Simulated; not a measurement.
# GeF2 (invented, CdI2 type): band edges, effective masses and transport

How do electrons and holes move in GeF2 (invented, CdI2 type)? Find the band edges, their curvature and the transport coefficients against doping.

Method: DFT LDA, scalar-relativistic, plane waves, PAW.

### Step 1. The starting structure

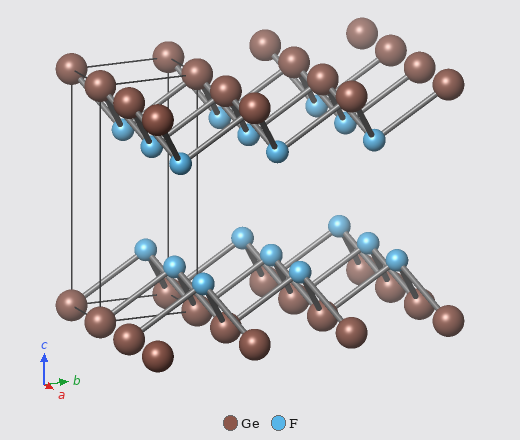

Start, viewed slightly off an axis; germanium brown, fluorine blue. 3×3×1 cells are drawn. Bonds to atoms that aren't drawn are left out. Some periodic images of atoms are drawn too.

### Step 2. A first look on a coarse mesh

A coarse mesh with broad smearing shows cheaply whether there is a gap and how far the cell is from rest. The later settings follow from it.

Input file input.yaml:

```yaml
crystal:
  lattice:
    - [2.913278, 0.0, 0.0]
    - [-1.456639, 2.522973, 0.0]
    - [0.0, 0.0, 5.27868]
  atoms:
    - { symbol: Ge, position: [0.0, 0.0, 0.0] }
    - { symbol: F, position: [0.333333, 0.666667, 0.22531] }
    - { symbol: F, position: [0.666667, 0.333333, 0.77469] }
kpoints:
  mp_grid: { grid: [9, 9, 4] }
hamiltonian:
  xc: lda
scf:
  occupations: { method: gaussian, width: 0.1 }
output:
  forces: true
  stress: true
  eigenvalues: true
```

Started as:

```
dft run input.yaml --threads 16 --pin off --max-ram 61440MiB --backend cuda --events-out ev --progress --plain --runs-dir out --max-vram 78GiB
```

Numbers of over 12 decimals in the logs are rounded to 6 here.

What it wrote:

```text
Warning: the atoms were moved onto the symmetric positions of the space group found under crystal.symmetry.tolerance 1.0e-5 (fractional; no operation is sought that the atoms, as they stand in a round, miss by more than twice it, and no atom is moved by as much as it), and the run uses the moved positions. Before a round's move an operation carried an atom to 2.91e-6 Å from where it should land, the largest such dist [...]
Engine: dft, aarch64-unknown-linux-gnu
Pseudopotentials: kind: paw
Pseudopotential: Ge, paw, valence charge 14, recommended cutoff 420 eV (normal), Ge.paw
Pseudopotential: F, paw, valence charge 7, recommended cutoff 420 eV (normal), F.paw
Functional definition: SPW92
  exchange = slater_x
  correlation = pw_c
device memory: the entry about to start is reckoned to put 1.3 GiB on a device that reports 180.1 GiB free (of which the cap on the GPU budget leaves the run 78.0 GiB)
GPU FFT provider: cuFFT
GPU libraries: cuBLAS 13.8.1, cuFFT 12.4.0, cuSOLVER 12.3.2
GPU matrix products: emulated (plane waves: as basis.precision tells), large ones in fixed point in workspaces of 1.00 GiB
Crystal: 3 atoms, lattice volume = 38.799 Å³
Basis set: ecut = 420 eV, 749 PW (Γ)
Bands: 18, of which v1, the nominal top of the filled ones, is band 14 counted from 1 (13 counted from 0)
Symmetry: 12 space group operations
Space group: P-3m1 (ITA 164), of the structure as read, at distance tolerance 3.4e-5 Å
k-points: 43 of 324
Non-local potential: Ge, projectors of the file, l = 0: 2, l = 1: 2, l = 2: 3, l = 3: 1
Non-local potential: F, projectors of the file, l = 0: 2, l = 1: 2, l = 2: 1
PAW form: soft (Blöchl's): semilocal exchange-correlation on the pseudo side does not see the compensation charge
PAW frozen core: Ge, regenerated for the run's functional, and the local potential with it (the file was generated under x = pbe(κ = 0.804, μ = 0.219515), c = pbe(β = 0.066725))
PAW frozen core: F, regenerated for the run's functional, and the local potential with it (the file was generated under x = pbe(κ = 0.804, μ = 0.219515), c = pbe(β = 0.066725))
PAW one-centre angular grid: Ge, 590 points (default); XC on 64 Gauss nodes
PAW one-centre angular grid: F, 110 points (default); XC on 64 Gauss nodes
Initial density: superposition of atomic densities (neutral atoms: chi_scale 0, normalization atom), corrected by the library's trained network
Initial wavefunctions: pseudopotential atomic-orbital guess
GPU buffer pool allocated for 14400 grid points (all kernels)
GPU transforms: local potential and band sums: pruned to the plane-wave sphere, on 20×20×36
Functional: x = slater, c = lda
SCF iter   1: F=—  HF=-5801.666357 eV  |F-HF|=—  |Δ(HF+E_count)|=         —  Δρ=1.80e-2  dr2=9.94e-2  ethr=1.77e-3  ⟨swp⟩=5.2  Hψ=3700  notcnv=0
preconditioner: auto → none  [insulator: Δε(μ)=1.682 eV  Ē_g=21.776 eV  σ=0.100 eV  W_gap=1.00  n_scr=10 (ndim 8)  ℏωp=31.5 eV  f_vac=0.231  D(μ)=0.00/eV (n_scr^D=0)  ε∞_Penn≈3.1]
SCF iter   2: F=—  HF=-5801.647597 eV  |F-HF|=—  |Δ(HF+E_count)|=   1.88e-2  Δρ=1.26e-2  dr2=3.28e-2  ethr=3.55e-4  ⟨swp⟩=2.1  Hψ=1527  notcnv=0
SCF iter   3: F=—  HF=-5801.638429 eV  |F-HF|=—  |Δ(HF+E_count)|=   9.17e-3  Δρ=3.71e-3  dr2=1.90e-3  ethr=1.17e-4  ⟨swp⟩=2.1  Hψ=1218  notcnv=0
SCF iter   4: F=—  HF=-5801.638197 eV  |F-HF|=—  |Δ(HF+E_count)|=   2.32e-4  Δρ=4.85e-4  dr2=2.58e-5  ethr=6.77e-6  ⟨swp⟩=2.3  Hψ=1019  notcnv=0
SCF iter   5: F=—  HF=-5801.638242 eV  |F-HF|=—  |Δ(HF+E_count)|=   4.55e-5  Δρ=4.45e-5  dr2=3.61e-7  ethr=9.21e-8  ⟨swp⟩=2.2  Hψ=1294  notcnv=0
SCF iter   6: F=-5801.638242 eV  HF=-5801.638242 eV  |F-HF|=6.14e-8  |Δ(HF+E_count)|=   7.69e-8  Δρ=1.58e-5  dr2=5.77e-8  ethr=3.57e-10  ⟨swp⟩=6.8  Hψ=3765  notcnv=0
SCF 1 converged in 6 iterations: F = -5801.638242 eV  dr2 = 5.77e-8
  greatest PAW one-centre occupation: 0.999 electrons in one spin orbital (limit 2), on the Ge atom at site 0 (counted from 0), in its partial waves of l = 2
SCF converged after 6 iterations
Free energy (F): -5801.638242 eV
Harris-Foulkes:  -5801.638242 eV  (|F-HF|=6.14e-8)
Internal energy: -5801.638242 eV  (E = F + TS)
E sigma→0 (E₀):  -5801.638242 eV
Fermi energy:    7.796169 eV
--- Per-component energies (eV) ---
  E_band       = -243.315435
  E_kinetic    = 528.803872
  E_local      = -4152.601964  (includes V_loc(G=0)·N_el)
  E_nonlocal   = 567.751958
  E_hartree    = 1758.938321
  E_xc         = -234.147694
  E_vxc        = -270.526152  (∫ρ·V_xc dr)
  E_paw        = -2307.680865  (= ΣΔE_a)
  E_vpaw       = -434.638736  (= ΣTr[D̂ρ^β])
  E_aug_tail   = 0.004140  (compensation charges beyond the density's cutoff)
  E_ewald      = -1964.840839
  E_core_change = 2.134830  (= ΣΔE_core)
  E_smearing   = -0.000000  (= −TS)
  E_closure    = -0.000000  (closes the sum)
  Σ components = -5801.638242   (vs F -5801.638242, Δ=0.00e0)
--- Forces (eV/Å), atoms counted from 1 ---
  atom   1  Ge     0.00000000    -0.00000000     0.00000000
  atom   2  F      0.00000000    -0.00000000     2.52081141
  atom   3  F     -0.00000000     0.00000000    -2.52081141
  max |Σ_I F_I| component: 8.62e-27 eV/Å
--- Stress (GPa, compression-positive) ---
       39.448803      -0.000000       0.000000
        0.000000      39.448803       0.000000
        0.000000       0.000000      23.894359
  P = ⅓ Tr σ = 34.2640 GPa (342.640 kbar)
--- Band table (eV; the first three rows and the last of 43) ---
  k-point 0: bands = [... 10 lower, 1.2217, 1.2704, 1.2704, 4.0780, 9.2482, 13.8435, 15.3621, 15.3621]
  k-point 1: bands = [... 10 lower, 1.2119, 1.2805, 1.2805, 4.4489, 8.9565, 14.4097, 15.3532, 15.3532]
  k-point 2: bands = [... 10 lower, 1.2044, 1.2880, 1.2880, 4.8029, 8.6605, 15.2012, 15.3442, 15.3442]
  k-point 42: bands = [... 10 lower, -0.6480, 1.0582, 1.0582, 6.9278, 10.6443, 10.6443, 13.6933, 18.3886]
```

Run time: 1.3 s. Hardware: 1 × NVIDIA GB200 with 16 threads of Arm Neoverse V2, shared host; peak memory 1 GiB.

Reading the cycles: dr2 is the Hartree energy of the density residual (eV), the measure of convergence; HF is the Harris–Foulkes estimate of the energy, which meets the free energy F at convergence.

A gap read on the k-mesh alone can miss the band edges.

This step gave:

* free energy: -5801.6382 eV
* pressure: 34.26 GPa
* energy per atom: -1933.8794 eV
* volume per atom: 12.93 Å³/atom
* VBM k: 0.3333, 0.3333, -0.5
* CBM k: 0, 0, -0.5
* gap on the ground-state mesh: 1.733 eV
* direct gap on the ground-state mesh: 2.757 eV

Force by atom:

```csv
atom,x (eV/Å),y (eV/Å),z (eV/Å),size
Ge1,0.00,0.00,0.00,0.00
F2,0.00,0.00,2.52,2.52
F3,0.00,0.00,-2.52,2.52
```

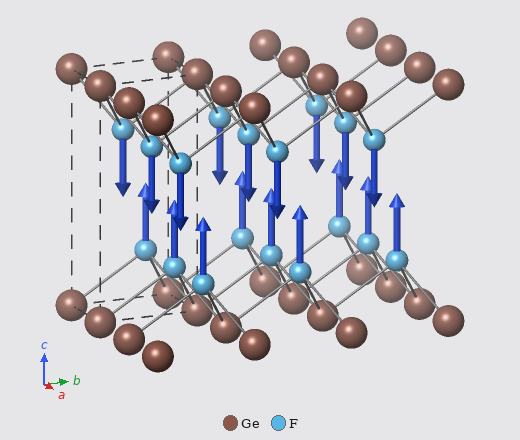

Force as arrows, the longest 2.52 eV/Å. Bonds to atoms that aren't drawn are left out. 3×3×1 cells are drawn. Some periodic images of atoms are drawn too.

The cell starts compressed (34.3 GPa), and the mesh shows a gap of 1.73 eV.

### Step 3. Rough relaxation

The start is far from rest, so a rough relaxation on the coarse mesh comes first.

Edit input.yaml of step 2 so:

```diff
@@ -19 +19,6 @@
   eigenvalues: true
+relax:
+  adjacent_minimum: "off"
+  f_tol: 0.05
+  max_steps: 80
+  cell: { stress_tol: 0.5 }
```

What it wrote:

```text
[...]
Crystal: 3 atoms, lattice volume = 38.799 Å³
Basis set: ecut = 420 eV, 749 PW (Γ)
Bands: 18, of which v1, the nominal top of the filled ones, is band 14 counted from 1 (13 counted from 0)
Symmetry: 12 space group operations
[...]
k-points: 43 of 324
[...]
SCF 1 converged in 6 iterations: F = -5801.638242 eV  dr2 = 5.77e-8
[...]
relax step   2: F+E_penalty+E_count = -5802.38475827 eV  Δ(F+E_penalty+E_count) = -7.465e-1 eV  max|allowed force component| = 6.992e-1 eV/Å  Δτ_max = 0.0328 Å  P = +12.430 GPa  Ω = 42.775 Å³  energy of the carried Pulay correction = -2.085e-2 eV  (7 SCF iters, dr2 threshold 3.00e-7 eV, accepted)
[...]
SCF 4 converged in 6 iterations: F = -5802.662596 eV  dr2 = 9.51e-9
[...]
relax step   5: F+E_penalty+E_count = -5802.69917958 eV  Δ(F+E_penalty+E_count) = -3.658e-2 eV  max|allowed force component| = 1.693e-2 eV/Å  Δτ_max = 0.0499 Å  P = -0.724 GPa  Ω = 43.347 Å³  energy of the carried Pulay correction = -2.369e-2 eV  (6 SCF iters, dr2 threshold 3.00e-7 eV, accepted)
[...]
SCF 7 converged in 7 iterations: F = -5802.727132 eV  dr2 = 1.16e-10
[...]
relax step   8: F+E_penalty+E_count = -5802.90989864 eV  Δ(F+E_penalty+E_count) = -1.828e-1 eV  max|allowed force component| = 1.576e-2 eV/Å  Δτ_max = 0.0000 Å  P = +5.626 GPa  Ω = 40.705 Å³  stress off target by 8.22e0 GPa  SCF on the basis re-selected at this cell (its energy is not comparable with the rows above)  (7 SCF iters)
[...]
relax step  11: F+E_penalty+E_count = -5803.01449109 eV  Δ(F+E_penalty+E_count) = -9.796e-3 eV  max|allowed force component| = 6.955e-4 eV/Å  Δτ_max = 0.0207 Å  P = +0.035 GPa  Ω = 42.685 Å³  energy of the carried Pulay correction = -1.206e-2 eV  (6 SCF iters, dr2 threshold 3.00e-7 eV, accepted)
[...]
SCF 13 converged in 6 iterations: F = -5803.052997 eV  dr2 = 5.25e-9
[...]
iter 1 solved again at ethr=7.44e-8 eV; its pass at ethr=3.10e-3 eV (dr2=2.08e-5 eV) is discarded
SCF iter   1: F=—  HF=-5803.050627 eV  |F-HF|=—  |Δ(HF+E_count)|=         —  Δρ=5.58e-4  dr2=6.71e-6  ethr=7.44e-8  ⟨swp⟩=2.8  Hψ=5448  notcnv=0
[...]
SCF iter   2: F=—  HF=-5803.050702 eV  |F-HF|=—  |Δ(HF+E_count)|=   7.47e-5  Δρ=2.73e-4  dr2=1.92e-6  ethr=2.40e-8  ⟨swp⟩=2.7  Hψ=1135  notcnv=0
[...]
SCF iter   5: F=-5803.050822 eV  HF=-5803.050822 eV  |F-HF|=1.00e-11  |Δ(HF+E_count)|=   2.98e-8  Δρ=1.08e-6  dr2=1.01e-10  ethr=1.07e-11  ⟨swp⟩=4.0  Hψ=2537  notcnv=0
SCF 14 converged in 5 iterations: F = -5803.050822 eV  dr2 = 1.01e-10
relax step  14: F+E_penalty+E_count = -5803.05082229 eV  Δ(F+E_penalty+E_count) = +2.175e-3 eV  max|allowed force component| = 9.725e-3 eV/Å  Δτ_max = 0.0000 Å  P = +0.127 GPa  Ω = 41.941 Å³  stress off target by 3.40e-1 GPa  SCF on the basis re-selected at this cell (its energy is not comparable with the rows above)  (5 SCF iters)
basis re-selected at this cell: Δ(F+E_penalty+E_count) = +2.175e-3 eV, ΔP = +0.016 GPa vs the last step (what re-selecting the basis moved, of the pressure what is left beyond the Pulay correction that the steps carried, after the strain that the cell walked since its last selection, with what the two solves' SCF thresholds leave and, on support functions, any second-order correction that the steps lacked; it is no measure of the basis error at this ecutwfc). The dense FFT grid was sized anew with the basis: this SCF ran on 24×24×27 points, the steps before it on 24×24×30, so part of this shift can come from that change (see relax.cell in the input reference). [rest of the remark cut]
SCF converged after 5 iterations
Free energy (F): -5803.050822 eV
[...]
Internal energy: -5803.050822 eV  (E = F + TS)
E sigma→0 (E₀):  -5803.050822 eV
Fermi energy:    5.718400 eV
[...]
--- Forces (eV/Å), atoms counted from 1 ---
  atom   1  Ge     0.00000000    -0.00000000     0.00000000
  atom   2  F     -0.00000000    -0.00000000    -0.00972534
  atom   3  F      0.00000000     0.00000000     0.00972534
  max |Σ_I F_I| component: 2.78e-17 eV/Å
--- Stress (GPa, compression-positive) ---
        0.339803      -0.000000       0.000000
       -0.000000       0.339803       0.000000
        0.000000       0.000000      -0.299770
  P = ⅓ Tr σ = 0.1266 GPa (1.266 kbar)
--- Band table (eV; the first three rows and the last of 43) ---
  k-point 0: bands = [... 10 lower, 0.8909, 0.8909, 1.6399, 2.0803, 8.3033, 11.1740, 11.1740, 14.6852]
  k-point 1: bands = [... 10 lower, 0.8682, 0.8682, 1.0795, 2.8277, 7.4309, 11.1455, 11.1455, 16.5041]
  k-point 2: bands = [... 10 lower, 0.7855, 0.8070, 0.8070, 3.4117, 6.5907, 11.1202, 11.1202, 18.1778]
  k-point 42: bands = [... 10 lower, -0.0617, 1.8441, 1.8441, 4.8422, 8.8295, 10.6467, 10.6467, 15.7266]
--- Relaxed structure (11 steps of the walk, 11 accepted, 3 SCFs on fresh bases) ---
  F+E_penalty+E_count = -5803.05082229 eV   max|allowed force component| = 9.725e-3 eV/Å   (the final SCF, on the basis selected at the relaxed cell)
  cell:  # Å, volume = 41.9412 Å³
    - [3.508077, 0, -1.0853372833285127e-17]
    - [-1.754038, 3.038084, 5.426686416642553e-18]
    - [-1.9665641020352107e-17, 0, 3.935243]
  atoms:
    - { symbol: Ge, position: [0, 0, 0] }
    - { symbol: F, position: [0.333333, 0.666667, 0.239767] }
    - { symbol: F, position: [0.666667, 0.333333, 0.760233] }
```

Run time: 7 s. Hardware: 1 × NVIDIA GB200 with 16 threads; peak memory 1.1 GiB.

Step by step:

```csv
step,energy less that of the first step (eV),largest force component (eV/Å),pressure (GPa),volume (Å³)
1,0.0000,2.5208,34.26,38.80
2,-0.7465,0.6992,12.43,42.77
3,-0.9699,0.0612,1.84,45.85
4,-1.0244,0.0474,-1.22,45.36
5,-1.0609,0.0169,-0.72,43.35
6,-1.0852,0.0181,0.21,41.28
7,-1.0889,0.0084,0.18,40.70
8,-1.2717,0.0158,5.63,40.70
9,-1.3710,0.0282,1.70,41.81
10,-1.3665,0.0205,-1.52,43.26
11,-1.3762,0.0007,0.04,42.69
12,-1.4053,0.0011,0.64,42.69
13,-1.4148,0.0103,0.11,41.94
14*,-1.4126,0.0097,0.13,41.94
```

Relaxation steps marked * repeat the geometry before them on a plane-wave basis chosen anew for their cell, so energy and pressure can jump there. The log counts 3 steps on a newly chosen plane-wave basis, not all of them marked here; energy and pressure can jump at such steps.

Forces are held to the 12 operations that the run works with; a distortion that breaks them can't arise in this run.

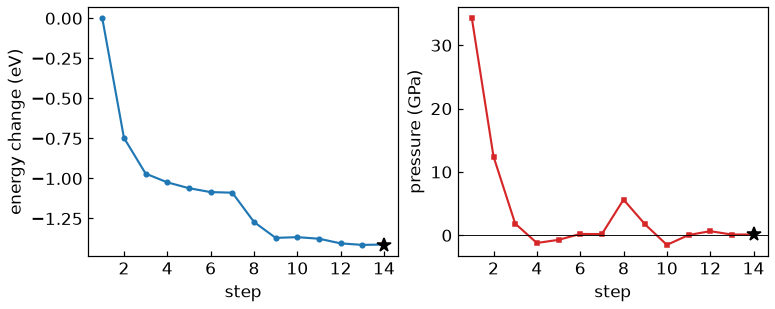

Energy and pressure along the relaxation. Stars mark steps on a basis chosen anew.

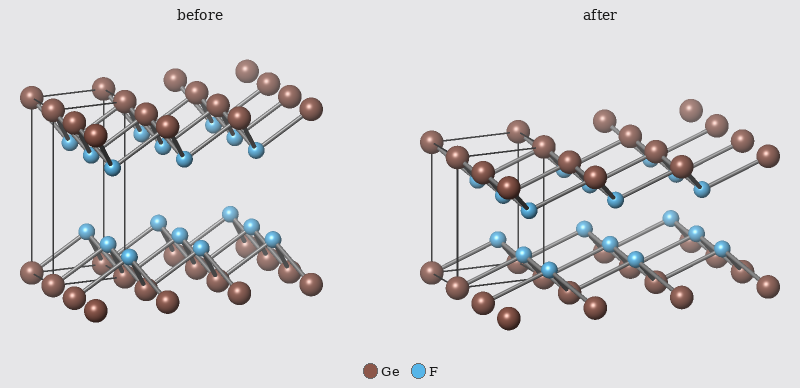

The structure before and after the relaxation, drawn at the same scale. Bonds to atoms that aren't drawn are left out.

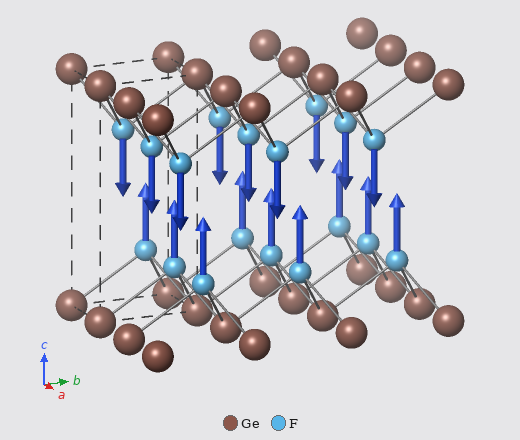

Displacements in the relaxation, exaggerated, measured against the changing cell; the longest in the cell stands for 0.06 Å. Bonds to atoms that aren't drawn are left out. 3×3×1 cells are drawn. Some periodic images of atoms are drawn too.

```csv
cell as run,before,after,change
a (Å),2.913,3.508,+20.4 %
b (Å),2.913,3.508,+20.4 %
c (Å),5.279,3.935,-25.5 %
volume (Å³/atom),12.93,13.98,+8.1 %
```

The atoms that moved most (Å, as changes of fractional coordinates times the final cell):

```csv
atom,dx,dy,dz,length
F3,0.000,0.000,-0.057,0.057
F2,0.000,0.000,0.057,0.057
```

Final coordinates:

```xyz
3
Lattice="3.5081 0.0000 0.0000 -1.7540 3.0381 0.0000 0.0000 0.0000 3.9352" Properties=species:S:1:pos:R:3 pbc="T T T"
Ge    0.0000    0.0000    0.0000
F     0.0000    2.0254    0.9435
F     1.7540    1.0127    2.9917
```

Numbers from this step:

- free energy: -5803.0508 eV
- pressure: 0.1266 GPa
- energy per atom: -1934.3503 eV
- volume per atom: 13.98 Å³/atom
- gap on the ground-state mesh: 1.748 eV
- direct gap on the ground-state mesh: 3.179 eV

The relaxation ends with a largest force component of 0.0097 eV/Å and a pressure of 0.13 GPa.

### Step 4. Relaxing the structure

Band edges move by tens of meV for each per cent of volume, so cell and ions are relaxed before anything is read from the bands.

Input file input.yaml:

```yaml
crystal:
  lattice:
    - [3.5080767113, 0.0, 0.0]
    - [-1.7540383557, 3.0380835504, 0.0]
    - [0.0, 0.0, 3.9352432178]
  atoms:
    - { symbol: Ge, position: [0.0, 0.0, 0.0] }
    - { symbol: F, position: [0.3333333333, 0.6666666667, 0.2397667586] }
    - { symbol: F, position: [0.6666666667, 0.3333333333, 0.7602332414] }
kpoints:
  mp_grid: { grid: [9, 9, 8] }
hamiltonian:
  xc: lda
scf:
  occupations: { method: gaussian, width: 0.02 }
output:
  forces: true
  stress: true
  eigenvalues: true
relax:
  adjacent_minimum: "off"
  f_tol: 0.005
  max_steps: 80
  cell: { stress_tol: 0.05 }
```

What it wrote:

```text
[...]
Crystal: 3 atoms, lattice volume = 41.941 Å³
Basis set: ecut = 420 eV, 823 PW (Γ)
Bands: 18, of which v1, the nominal top of the filled ones, is band 14 counted from 1 (13 counted from 0)
Symmetry: 12 space group operations
[...]
k-points: 81 of 648
[...]
--- Relaxed structure (5 steps of the walk, 5 accepted, 3 SCFs on fresh bases) ---
[...]
cell:  # Å, volume = 41.4214 Å³
    - [3.525707, 2.9012563487561338e-11, 0]
    - [-1.762853, 3.053351, 0]
    - [0, 0, 3.847705]
  atoms:
    - { symbol: Ge, position: [0, 0, 0] }
    - { symbol: F, position: [0.333333, 0.666667, 0.240239] }
    - { symbol: F, position: [0.666667, 0.333333, 0.759761] }
[key lines of the parts left out:]
SCF converged after 5 iterations
Free energy (F): -5803.052238 eV
Fermi energy:    5.830266 eV
P = ⅓ Tr σ = -0.0088 GPa (-0.088 kbar)
```

Wall time 4.9 s (1 × NVIDIA GB200 with 16 threads); peak memory 1 GiB; 12 s of CPU time.

The steps of the relaxation:

```csv
step,energy less that of the first step (eV),largest force component (eV/Å),pressure (GPa),volume (Å³)
1,0.0000,0.0098,0.12,41.94
2,-0.0009,0.0063,-0.04,41.91
3,-0.0022,0.0028,-0.03,41.70
4,-0.0011,0.0026,-0.08,41.70
5,-0.0022,0.0017,-0.02,41.51
6,-0.0011,0.0016,-0.04,41.51
7,-0.0016,0.0004,0.00,41.42
8*,-0.0012,0.0004,-0.01,41.42
```

Relaxation steps marked * repeat the geometry before them on a plane-wave basis chosen anew for their cell, so energy and pressure can jump there. The log counts 3 steps on a newly chosen plane-wave basis, not all of them marked here; energy and pressure can jump at such steps.

Forces are held to the 12 operations that the run works with; a distortion that breaks them can't arise in this run.

```csv
"conventional cell, symmetrised",before,after,change
a (Å),3.508,3.526,+0.5 %
b (Å),3.508,3.526,+0.5 %
c (Å),3.935,3.848,-2.2 %
volume (Å³/atom),13.98,13.81,-1.2 %
```

The relaxed structure:

```xyz
3
Lattice="3.5257 0.0000 0.0000 -1.7629 3.0534 0.0000 0.0000 0.0000 3.8477" Properties=species:S:1:pos:R:3 pbc="T T T"
Ge    0.0000    0.0000    0.0000
F     0.0000    2.0356    0.9244
F     1.7629    1.0178    2.9233
```

This step gave:

```
free energy                         : -5803.0522 eV
pressure                            : -0.008784 GPa
energy per atom                     : -1934.3507 eV
volume per atom                     : 13.81 Å³/atom
gap on the ground-state mesh        : 1.699 eV
direct gap on the ground-state mesh : 3.114 eV
```

The relaxation ends with a largest force component of 4.2e-4 eV/Å and a pressure of -0.01 GPa.

[end of part 1 of 3]

[Launcher and loader lines and one remark on files are left out of these logs.]

[Logs are printed without paths, hosts, clocks, repeated set-up lines and the standing remarks that a program may print on its own settings, such as how far it seeks lower states.]

[Hosts, paths, dates, database ids (printed as entryN), source tags and the programs' standing remarks are cut or masked in the printed files.]
